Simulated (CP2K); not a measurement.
**PM3 run of CH4ClGe (SMILES [CH3][GeH][Cl])**

What is the energy change on altering one bond length of CH4ClGe at PM3? 

The results are computed with CP2K 2026.2.

1 further run of the same task is left out (set aside as unsound or not needed). Runs told in other sessions of the task aren't counted.

## 1. Starting point

The species is CH4ClGe (7 atoms), meant as a doublet with charge 0. As SMILES, `[CH3][GeH][Cl]`. Geometry: relaxed at PBE0-D4/def2-TZVP.

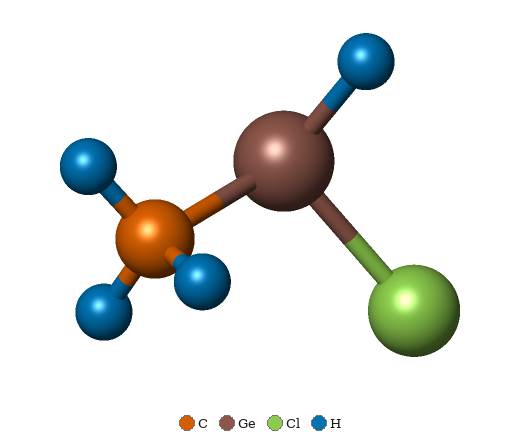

Viewed from a chosen angle; carbon orange, germanium brown, chlorine green, hydrogen blue.

## 2. A single-point energy at PM3

job.inp

```
&GLOBAL
  PROJECT_NAME job
  RUN_TYPE ENERGY
  PRINT_LEVEL MEDIUM
&END GLOBAL
&FORCE_EVAL
  METHOD Quickstep
  &DFT
    MULTIPLICITY 2
    UKS T
    # Quickstep
    &QS
      METHOD PM3
      EPS_DEFAULT 1.0E-10
      &SE
        &COULOMB
          CUTOFF [angstrom] 50
          RC_RANGE [angstrom] 0
        &END COULOMB
        &EXCHANGE
          CUTOFF [angstrom] 50
          RC_RANGE [angstrom] 0
        &END EXCHANGE
      &END SE
    &END QS
    &POISSON
      PERIODIC NONE
      POISSON_SOLVER ANALYTIC
    &END POISSON
    # SCF settings
    &SCF
      SCF_GUESS ATOMIC
      EPS_SCF 1.0E-06
      MAX_SCF 30
      &OT
        MINIMIZER DIIS
        PRECONDITIONER FULL_SINGLE_INVERSE
      &END OT
      &OUTER_SCF
        EPS_SCF 1.0E-06
        MAX_SCF 10
      &END OUTER_SCF
    &END SCF
    &PRINT
      &MOMENTS
        PERIODIC F
        REFERENCE COM
        MAX_MOMENT 1
      &END MOMENTS
      &MO_CUBES
        NLUMO 5
        NHOMO -1
        WRITE_CUBE F
      &END MO_CUBES
      &HIRSHFELD OFF
      &END HIRSHFELD
    &END PRINT
  &END DFT
  # structure
  &SUBSYS
    &CELL
      ABC 11.7 10.7 11.2
      PERIODIC NONE
    &END CELL
    &COORD
      C     -0.733100     0.438400    -0.261900
      Ge     0.705400    -0.885500    -0.183100
      Cl     1.017000    -1.361700     1.909500
      H     -0.433400     1.314500     0.317300
      H     -1.646200     0.021400     0.160800
      H     -0.909900     0.729400    -1.298200
      H      2.061400    -0.324500    -0.690100
    &END COORD
    &TOPOLOGY
      &CENTER_COORDINATES
      &END CENTER_COORDINATES
    &END TOPOLOGY
  &END SUBSYS
&END FORCE_EVAL
```

Started as:

```
OMP_NUM_THREADS=1 cp2k.psmp -i job.inp > job.out 2>&1
```

Output:

```text
CP2K| version string:                                       CP2K version 2026.2
[...]
 GLOBAL| Method name                                                        CP2K
[...]
 GLOBAL| Run type                                                         ENERGY
[...]
                             - Atoms:                                          7
[...]
                             - Spherical basis functions:                     16
[...]
 Number of electrons:                                                         10
[...]
     1 OT DIIS     0.80E-01    0.0     0.16936807       -18.7283096396 -1.87E+01
[...]
    10 OT DIIS     0.80E-01    0.0     0.00000079       -21.4969774452 -1.38E-10
  *** SCF run converged in    10 steps ***
  Core-core repulsion energy [eV]:                            711.83543088611680
  Core Hamiltonian energy [eV]:                              -870.51749524630281
  Two-electron integral energy [eV]:                         -852.56088131630418
  Electronic energy [eV]:                                   -1296.79793590445479
  Total energy [eV]:                                         -584.96250501833811
  Atomic reference energy [eV]:                               584.31987861085440
  Heat of formation [kcal/mol]:                               -14.81931818195154
[...]
 SE_DIPOLE| Moment [Debye]          0.79212349      -0.69130025       2.28920787
 SE_DIPOLE| Derivative [a.u.]       0.00000000       0.00000000       0.00000000
 *** WARNING in qs_scf_post_se.F:140 :: Printing of MO cube files not ***
 *** implemented for Semi-Empirical method.                           ***
 ENERGY| Total FORCE_EVAL ( QS ) energy [hartree]            -21.496977445246600
[...]
```

Run time: 2.3 s. Hardware: 1 thread of AMD EPYC 7B13 (Zen 3), shared host; peak memory 0.19 GiB.

## 3. The distorted shape at the same level

calc.inp

```
&GLOBAL
  PROJECT calc
  RUN_TYPE ENERGY
  PRINT_LEVEL MEDIUM
&END

&FORCE_EVAL
  METHOD Quickstep
  &DFT
    MULTIPLICITY 2
    UKS T
    &QS
      METHOD PM3
      EPS_DEFAULT 1.0E-10
      &SE
        &COULOMB
          CUTOFF [angstrom] 50
          RC_RANGE [angstrom] 0
        &END
        &EXCHANGE
          CUTOFF [angstrom] 50
          RC_RANGE [angstrom] 0
        &END
      &END
    &END
    &POISSON
      PERIODIC NONE
      POISSON_SOLVER ANALYTIC
    &END
    &SCF
      SCF_GUESS ATOMIC
      EPS_SCF 1.0E-06
      MAX_SCF 30
      &OT
        MINIMIZER DIIS
        PRECONDITIONER FULL_SINGLE_INVERSE
      &END
      &OUTER_SCF
        EPS_SCF 1.0E-06
        MAX_SCF 10
      &END
    &END
    &PRINT
      &MOMENTS
        PERIODIC F
        REFERENCE COM
        MAX_MOMENT 1
      &END
      &MO_CUBES
        NLUMO 5
        NHOMO -1
        WRITE_CUBE F
      &END
      &HIRSHFELD OFF
      &END
    &END
  &END
  &SUBSYS
    &CELL
      ABC 11.8 10.7 11.2
      PERIODIC NONE
    &END
    &COORD
      C     -0.596100     0.500966    -0.325321
      Ge     0.842400    -0.822934    -0.246521
      Cl     1.154000    -1.299134     1.846079
      H     -0.296400     1.377066     0.253879
      H     -1.646200     0.021400     0.160800
      H     -0.772900     0.791966    -1.361621
      H      2.198400    -0.261934    -0.753521
    &END
    &TOPOLOGY
      &CENTER_COORDINATES
      &END
    &END
  &END
&END
```

Started as:

```
OMP_NUM_THREADS=1 cp2k.psmp calc.inp > calc.out
```

Output:

```text
CP2K| version string:                                       CP2K version 2026.2
[...]
 GLOBAL| Method name                                                        CP2K
[...]
 GLOBAL| Run type                                                         ENERGY
[...]
                             - Atoms:                                          7
[...]
                             - Spherical basis functions:                     16
[...]
 Number of electrons:                                                         10
[...]
     1 OT DIIS     0.80E-01    0.0     0.16583466       -18.7568202566 -1.88E+01
[...]
     7 OT DIIS     0.80E-01    0.0     0.00000090       -21.4841466692 -9.74E-10
  *** SCF run converged in     7 steps ***
  Core-core repulsion energy [eV]:                            706.15614884473882
  Core Hamiltonian energy [eV]:                              -869.40686762325356
  Two-electron integral energy [eV]:                         -842.72528613440056
  Electronic energy [eV]:                                   -1290.76951069045367
  Total energy [eV]:                                         -584.61336184571496
  Atomic reference energy [eV]:                               584.31987861085440
  Heat of formation [kcal/mol]:                                -6.76788471158172
[...]
 SE_DIPOLE| Moment [Debye]          0.83148813      -0.68689224       2.27886809
 SE_DIPOLE| Derivative [a.u.]       0.00000000       0.00000000       0.00000000
 *** WARNING in qs_scf_post_se.F:140 :: Printing of MO cube files not ***
 *** implemented for Semi-Empirical method.                           ***
 ENERGY| Total FORCE_EVAL ( QS ) energy [hartree]            -21.484146669183772
[...]
```

Wall time 2.3 s (1 thread of AMD EPYC 7B13 (Zen 3), shared host); peak memory 0.19 GiB.

## 4. What came out

Level: PM3.

| quantity | value |
| --- | --- |
| first shape: total energy | -21.49698 Eh |
| first shape: dipole moment | 2.52 D |
| first shape: heat of formation | -14.8 kcal/mol |
| distorted shape: total energy | -21.48415 Eh |
| distorted shape: dipole moment | 2.52 D |
| distorted shape: heat of formation | -6.8 kcal/mol |
| energy change with the C1–H5 bond stretched from 1.089 to 1.253 Å | 0.349 eV |

With the C1–H5 bond stretched from 1.089 to 1.253 Å the energy rises by 0.35 eV (33.7 kJ/mol). The first shape isn't relaxed at this level, so the change isn't measured from a minimum.
